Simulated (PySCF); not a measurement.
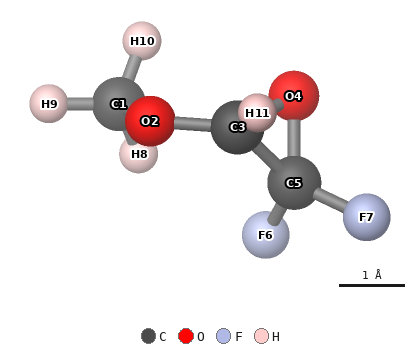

Fig. 1: The structure (ball-and-stick view, seen at a tilt; atoms are numbered from 1 in the order of the input).

**Run report: C$_{3}$H$_{4}$F$_{2}$O$_{2}$, NMR shielding calculation**

System: C$_{3}$H$_{4}$F$_{2}$O$_{2}$.
Method: GIAO PBE0/pcSseg-1 NMR shielding, non-relativistic, gas phase (PySCF 2.14.0).

The geometry comes from this level: GFN2-xTB, NEB image 6 of 0 to 8. It belongs to a series of runs on one base structure; here: NEB image 6 of 0 to 8. Figures and captions count atoms from 1; the log counts them from 0 in places.

### The input
```
{"job": {"kind": "nmr", "xc": "PBE0", "basis": "pcSseg-1", "pop": false}, "charge": 0, "multiplicity": 1}
C      1.568900     0.213200     0.224400
O      0.686100    -0.876600     0.480100
C     -0.526000    -0.833700    -0.128600
O     -0.754100     0.047300    -1.221200
C     -1.453600     0.299700    -0.087000
F     -1.208000     1.431200     0.580300
F     -2.779500     0.127600    -0.137300
H      1.139100     1.171000     0.523400
H      2.454000     0.007400     0.820300
H      1.827200     0.244100    -0.837100
H     -0.948700    -1.828400    -0.243200
```

The first line tells a small driver script what to run in PySCF; the rest is the geometry in Å.

Machine: 1 CPU thread, shared host.

Command:
```bash
OMP_NUM_THREADS=1 python <driver script> task.json out
```

### Log
```
coarse grid: 10088 points
cycle   1  E = -466.0498323318  dE =  1.374e+00  |g| = 9.652e-01  |ddm| = 2.979e+00
cycle   2  E = -465.8498191469  dE =  2.000e-01  |g| = 1.477e+00  |ddm| = 1.372e+00
cycle   3  E = -466.2056723988  dE = -3.559e-01  |g| = 6.401e-02  |ddm| = 9.017e-01
cycle   4  E = -466.2060468117  dE = -3.744e-04  |g| = 4.766e-02  |ddm| = 6.673e-02
cycle   5  E = -466.2063865799  dE = -3.398e-04  |g| = 1.082e-02  |ddm| = 3.160e-02
cycle   6  E = -466.2064039621  dE = -1.738e-05  |g| = 3.787e-03  |ddm| = 8.296e-03
cycle   7  E = -466.2064062857  dE = -2.324e-06  |g| = 6.730e-04  |ddm| = 2.618e-03
final grid: 100736 points
cycle   8  E = -466.2813928215  dE = -3.208e-05  |g| = 1.268e-02  |ddm| = 2.124e-02
cycle   9  E = -466.2813619413  dE =  3.088e-05  |g| = 1.859e-02  |ddm| = 1.659e-02
cycle  10  E = -466.2814200730  dE = -5.813e-05  |g| = 1.047e-03  |ddm| = 1.034e-02
cycle  11  E = -466.2814202907  dE = -2.177e-07  |g| = 2.585e-04  |ddm| = 8.282e-04
cycle  12  E = -466.2814202984  dE = -7.731e-09  |g| = 1.441e-04  |ddm| = 2.178e-04
cycle  13  E = -466.2814203021  dE = -3.675e-09  |g| = 2.033e-05  |ddm| = 1.097e-04
cycle  14  E = -466.2814203022  dE = -7.208e-11  |g| = 6.650e-06  |ddm| = 1.769e-05
```

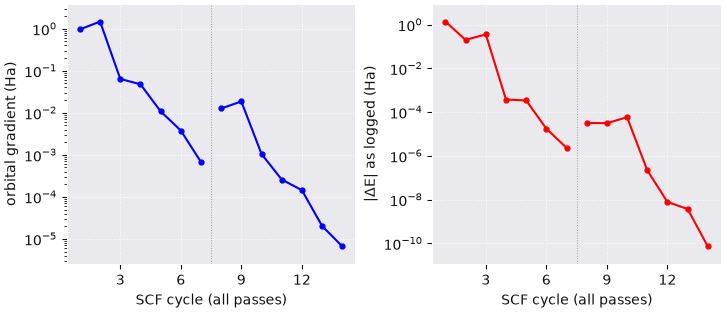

Fig. 2: Convergence of the self-consistent field: orbital gradient and size of the energy change against the SCF cycle. The dotted line marks the change from a coarse to the final integration grid. The first 7 cycles use a coarse grid, the final grid takes over at cycle 8, and the field converges after 14 cycles in all.

```
converged SCF energy = -466.2814203022

GIAO shielding tensors (ppm)
atom      isotropic    diamagn.    paramagn.     s11        s22        s33       span
  0 C      133.475     246.200    -112.724    104.425    114.428    181.574     77.149
  1 O      305.156     394.653     -89.497    250.650    318.159    346.659     96.008
  2 C      102.871     245.161    -142.290     54.757     96.233    157.624    102.867
  3 O      212.160     399.053    -186.893    107.674    183.739    345.066    237.393
  4 C       69.180     248.581    -179.400     28.076     61.942    117.522     89.446
  5 F      309.059     474.033    -164.975    188.831    328.948    409.397    220.566
  6 F      296.537     470.624    -174.086    182.861    316.745    390.005    207.144
  7 H       28.058      30.268      -2.210     22.841     28.264     33.069     10.228
  8 H       28.065      28.501      -0.436     24.157     25.782     34.257     10.101
  9 H       28.084      29.621      -1.537     24.209     25.678     34.366     10.156
 10 H       26.969      28.220      -1.250     20.827     26.949     33.133     12.306
```

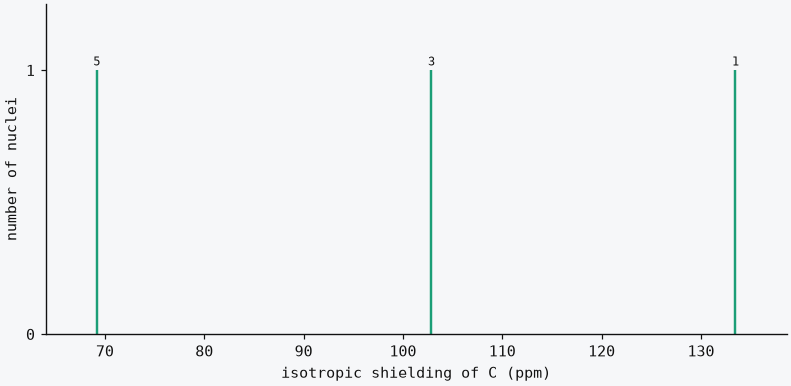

Fig. 3: Isotropic shieldings of the carbon nuclei in this fixed geometry, labelled by atom number; shielding grows to the right, so chemical shift grows to the left. The least shielded is C5 (69.2 ppm), the most shielded C1 (133.5 ppm).

### Results in brief

- outcome: converged
- total energy: −466.281420 hartree
- HOMO: −7.86 eV
- LUMO: 1.76 eV
- dipole moment: 1.54 D
- isotropic shielding, C: 69.2 to 133.5 ppm
- isotropic shielding, O: 212.2 to 305.2 ppm
- isotropic shielding, F: 296.5 to 309.1 ppm
- isotropic shielding, H: 27.0 to 28.1 ppm
- wall time: 26 s
- peak memory: 0.69 GiB

Hardware used: one thread of Intel Xeon at 2.5 GHz. The machine was shared with other jobs.
